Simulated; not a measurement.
## Single-point calculation, with input and output: YbSi₂

- system: YbSi₂ (P6/mmm, 3 atoms in the cell)
- method: DFT r2SCAN, scalar-relativistic, plane waves, PAW, no spin polarisation

The structure was built on a prototype by a generator; it need not be a known phase.

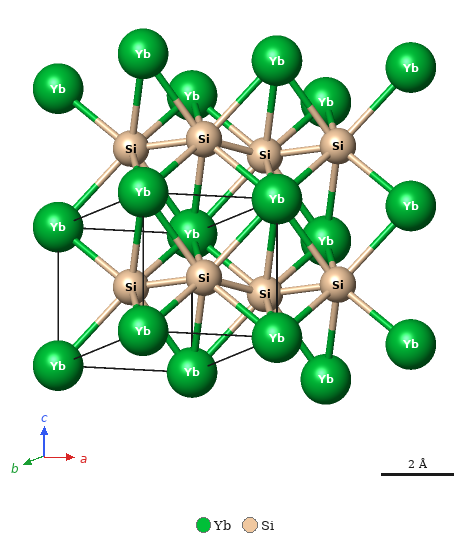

Figure 1. The structure (ball-and-stick view of the cell of the calculation, repeated 2 × 1 × 2, seen at an oblique angle). An atom can appear more than once, as a periodic image.

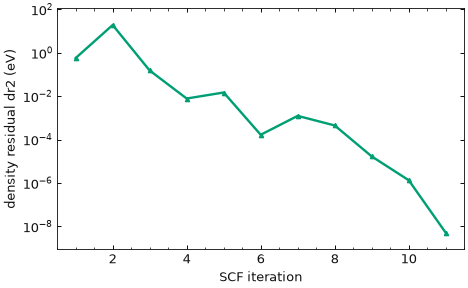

Figure 2. Convergence of the self-consistent field: density residual dr2 against the SCF iteration. The residual falls unevenly and jumps up by a factor of two or more 2 times on the way down.

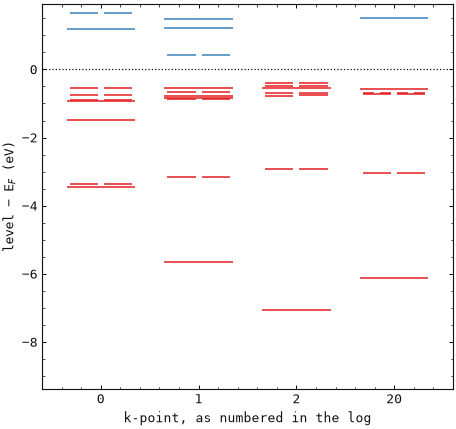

Figure 3. Kohn–Sham levels near the Fermi level (dotted) at the few k-points that the log prints; levels within 0.02 eV of each other stand side by side. The system is metallic on the full mesh.

The input and output of the run follow.

Input:
```yaml
crystal:
  lattice:
    - [3.78017962, 0.0, 0.0]
    - [-1.89008981, 3.27373158, 0.0]
    - [0.0, 0.0, 4.09303508]
  atoms:
    - { symbol: Yb, position: [0.0, 0.0, 0.0] }
    - { symbol: Si, position: [0.3333333333, 0.6666666667, 0.5] }
    - { symbol: Si, position: [0.6666666667, 0.3333333333, 0.5] }
basis:
  ecutwfc: 500
kpoints:
  mp_grid: { grid: [6, 6, 4] }
hamiltonian:
  xc: r2scan
scf:
  occupations: { method: gaussian, width: 0.1 }
output:
  forces: true
  stress: true
  eigenvalues: true
```

Launch command:
```bash
dft run input.yaml --threads 8 --pin off --max-ram 14336MiB --backend cpu --events-out ev --progress --plain --runs-dir out
```

Log:
```
Engine: dft, x86_64-unknown-linux-gnu
Pseudopotentials: kind: paw
Pseudopotential: Yb, paw, valence charge 24, recommended cutoff 500 eV (meta_gga), Yb.paw
Pseudopotential: Si, paw, valence charge 4, recommended cutoff 500 eV (meta_gga), Si.paw
Functional definition: r2SCAN
  parameter k0 = 0.174
  parameter k1 = 0.065
  parameter a1 = 4.9479
  exchange = r2scan_x(k0 = k0, k1 = k1, a1 = a1)
  correlation = r2scan_c
Crystal: 3 atoms, lattice volume = 50.653 Å³
Basis set: ecut = 500 eV, 1275 PW (Γ), exchange–correlation on 120×120×120 points (64 copies of the dense FFT grid, shifted against one another)
Bands: 20, of which v1, the nominal top of the filled ones, is band 16 counted from 1 (15 counted from 0)
Symmetry: 24 space group operations
Space group: P6/mmm (ITA 191), of the structure as read, at distance tolerance 3.7e-5 Å
k-points: 21 of 144
Non-local potential: Yb, projectors of the file, l = 0: 3, l = 1: 2, l = 2: 2, l = 3: 3
Non-local potential: Si, projectors of the file, l = 0: 2, l = 1: 2, l = 2: 2
PAW form: soft (Blöchl's): semilocal exchange-correlation on the pseudo side does not see the compensation charge
PAW frozen core: Yb, regenerated for the run's functional (the file was generated under x = pbe(κ = 0.804, μ = 0.2195149727645171), c = pbe(β = 0.06672455060314922))
PAW frozen core: Si, regenerated for the run's functional (the file was generated under x = pbe(κ = 0.804, μ = 0.2195149727645171), c = pbe(β = 0.06672455060314922))
PAW one-centre angular grid: Yb, 2702 points (default); XC on 160 Gauss nodes
PAW one-centre angular grid: Si, 302 points (default); XC on 160 Gauss nodes
Initial density: superposition of atomic densities (neutral atoms: chi_scale 0, normalization atom), corrected by the library's trained network
Initial wavefunctions: pseudopotential atomic-orbital guess
Functional: x = r2scan, c = r2scan; τ floored in thin density (d = 2e-4 eV/Å³)
SCF iter   1: F=—  HF=-15085.211889 eV  |F-HF|=—  |Δ(HF+E_count)|=         —  Δρ=3.34e-2  dr2=5.74e-1  dr2_τ=4.15e-2  ethr=1.77e-3  ⟨swp⟩=5.6  Hψ=2135  notcnv=0
preconditioner: auto → Kerker (q_TF=auto, 2.527 Å⁻¹)  [metal: Δε(μ)=0.092 eV  Ē_g=10.376 eV  σ=0.100 eV  W_gap=0.48  n_scr=20 (ndim 8)  ℏωp=28.6 eV  f_vac=0.000  D(μ)=1.52/eV (n_scr^D=8)]
SCF iter   2: F=—  HF=-15086.415898 eV  |F-HF|=—  |Δ(HF+E_count)|=    1.20e0  Δρ=2.03e-1  dr2=1.92e1  dr2_τ=2.16e-2  ethr=1.77e-3  ⟨swp⟩=5.0  Hψ=1148  notcnv=0  defer=21  recentre
SCF iter   3: F=—  HF=-15085.226938 eV  |F-HF|=—  |Δ(HF+E_count)|=    1.19e0  Δρ=1.72e-2  dr2=1.54e-1  dr2_τ=3.01e-4  ethr=1.77e-3  ⟨swp⟩=2.7  Hψ=1011  notcnv=0
SCF iter   4: F=—  HF=-15085.207257 eV  |F-HF|=—  |Δ(HF+E_count)|=   1.97e-2  Δρ=4.90e-3  dr2=7.87e-3  dr2_τ=3.46e-4  ethr=4.82e-4  ⟨swp⟩=2.0  Hψ=808  notcnv=0  defer=1
SCF iter   5: F=—  HF=-15085.208043 eV  |F-HF|=—  |Δ(HF+E_count)|=   7.86e-4  Δρ=5.63e-3  dr2=1.49e-2  dr2_τ=1.74e-4  ethr=2.46e-5  ⟨swp⟩=2.0  Hψ=637  notcnv=0  defer=1
SCF iter   6: F=—  HF=-15085.206457 eV  |F-HF|=—  |Δ(HF+E_count)|=   1.59e-3  Δρ=5.99e-4  dr2=1.68e-4  dr2_τ=4.00e-6  ethr=2.46e-5  ⟨swp⟩=2.2  Hψ=612  notcnv=0  defer=1
SCF iter   7: F=—  HF=-15085.206554 eV  |F-HF|=—  |Δ(HF+E_count)|=   9.69e-5  Δρ=1.54e-3  dr2=1.25e-3  dr2_τ=1.78e-6  ethr=5.24e-7  ⟨swp⟩=2.0  Hψ=866  notcnv=0
SCF iter   8: F=—  HF=-15085.206489 eV  |F-HF|=—  |Δ(HF+E_count)|=   6.53e-5  Δρ=9.47e-4  dr2=4.51e-4  dr2_τ=2.38e-7  ethr=5.24e-7  ⟨swp⟩=1.3  Hψ=490  notcnv=0
SCF iter   9: F=—  HF=-15085.206451 eV  |F-HF|=—  |Δ(HF+E_count)|=   3.75e-5  Δρ=1.89e-4  dr2=1.69e-5  dr2_τ=6.94e-9  ethr=5.24e-7  ⟨swp⟩=1.8  Hψ=587  notcnv=0
SCF iter  10: F=—  HF=-15085.206449 eV  |F-HF|=—  |Δ(HF+E_count)|=   2.15e-6  Δρ=5.51e-5  dr2=1.35e-6  dr2_τ=2.40e-9  ethr=5.29e-8  ⟨swp⟩=1.0  Hψ=421  notcnv=0
SCF iter  11: F=-15085.206449 eV  HF=-15085.206449 eV  |F-HF|=6.53e-10  |Δ(HF+E_count)|=   8.10e-8  Δρ=2.51e-6  dr2=5.13e-9  dr2_τ=2.87e-10  ethr=3.13e-10  ⟨swp⟩=3.0  Hψ=1830  notcnv=0
SCF 1 converged in 11 iterations: F = -15085.206449 eV  dr2 = 5.13e-9
  greatest PAW one-centre occupation: 0.997 electrons in one spin orbital (limit 2), on the Yb atom at site 0 (counted from 0), in its partial waves of l = 0
SCF converged after 11 iterations
Free energy (F): -15085.206449 eV
Harris-Foulkes:  -15085.206449 eV  (|F-HF|=6.53e-10)
Internal energy: -15085.199154 eV  (E = F + TS)
E sigma→0 (E₀):  -15085.202801 eV
Entropy (-TS):   -0.007295 eV (-2.432 meV/atom)
Fermi energy:    13.968932 eV
--- Per-component energies (eV) ---
  E_band       = 122.370491
  E_kinetic    = 454.945641
  E_local      = -6325.662477  (includes V_loc(G=0)·N_el)
  E_nonlocal   = 581.128690
  E_hartree    = 2803.363816
  E_xc         = -272.270228
  E_vxc        = -340.666923  (∫ρ·V_xc dr)
  E_paw        = -8394.912651  (= ΣΔE_a)
  E_vpaw       = 127.383035  (= ΣTr[D̂ρ^β])
  E_aug_tail   = 0.000011  (compensation charges beyond the density's cutoff)
  E_vtau       = 18.517927  (kinetic-family band-sum trace: ∫τ·v_τ [+ j·A + Jᵃ·Aᵃ] dr)
  E_ewald      = -3932.488295
  E_core_change = 0.696340  (= ΣΔE_core)
  E_smearing   = -0.007295  (= −TS)
  E_closure    = 0.000000  (closes the sum)
  Σ components = -15085.206449   (vs F -15085.206449, Δ=0.00e0)
--- Forces (eV/Å), atoms counted from 1 ---
  atom   1  Yb     0.00000000     0.00000000     0.00000000
  atom   2  Si     0.00000000     0.00000000     0.00000000
  atom   3  Si    -0.00000000    -0.00000000     0.00000000
  max |Σ_I F_I| component: 4.63e-18 eV/Å
--- Stress (GPa, compression-positive) ---
       20.325865       0.000000       0.000000
       -0.000000      20.325865       0.000000
        0.000000       0.000000      -0.205071
  P = ⅓ Tr σ = 13.4822 GPa (134.822 kbar)
--- Band table (eV; the first three rows and the last of 21) ---
  k-point 0: bands = ["-39.0972", "-10.9230", "-10.6648", "-10.6648", "0.0734", "10.5063", "10.5967", "10.5967", "12.4811", "13.0426", "13.0665", "13.0665", "13.2273", "13.2273", "13.4198", "13.4324", "15.1646", "15.6364", "15.6364", "18.3898"]
  k-point 1: bands = ["-39.0963", "-10.9984", "-10.6597", "-10.6597", "0.5478", "8.3146", "10.8116", "10.8116", "13.1109", "13.1109", "13.1327", "13.1822", "13.3158", "13.3158", "13.4200", "14.4058", "14.4058", "15.1985", "15.4521", "17.2551"]
  k-point 2: bands = ["-39.0953", "-11.0717", "-10.6546", "-10.6546", "1.1295", "6.9023", "11.0581", "11.0581", "13.1990", "13.2170", "13.2649", "13.2649", "13.4201", "13.4891", "13.4891", "13.5805", "13.5805", "15.9439", "15.9493", "15.9493"]
  k-point 20: bands = ["-39.0850", "-10.9707", "-10.8275", "-10.8275", "3.9999", "3.9999", "7.8623", "10.9380", "10.9380", "13.2373", "13.2373", "13.2643", "13.2665", "13.2665", "13.2737", "13.4075", "15.4711", "18.7289", "18.7289", "18.7971"]
```

Summary:

```json
{"quantity": "outcome", "value": "converged"}
{"quantity": "space group (tolerance 0.01 Å)", "value": "P6/mmm (191)"}
{"quantity": "electrons treated", "value": "32"}
{"quantity": "free energy", "value": "−15085.2064 eV"}
{"quantity": "Fermi energy", "value": "13.969 eV"}
{"quantity": "gap on the k-point mesh", "value": "none (metallic)"}
{"quantity": "pressure", "value": "13.48 GPa"}
{"quantity": "largest force (length of the vector)", "value": "under 0.001 eV/Å"}
{"quantity": "hardware", "value": "8 threads of Intel Xeon (Granite Rapids), 32 GiB of memory available, shared host"}
{"quantity": "wall time", "value": "0.72 s (CPU time 3.1 s)"}
{"quantity": "peak memory", "value": "0.54 GiB"}
```
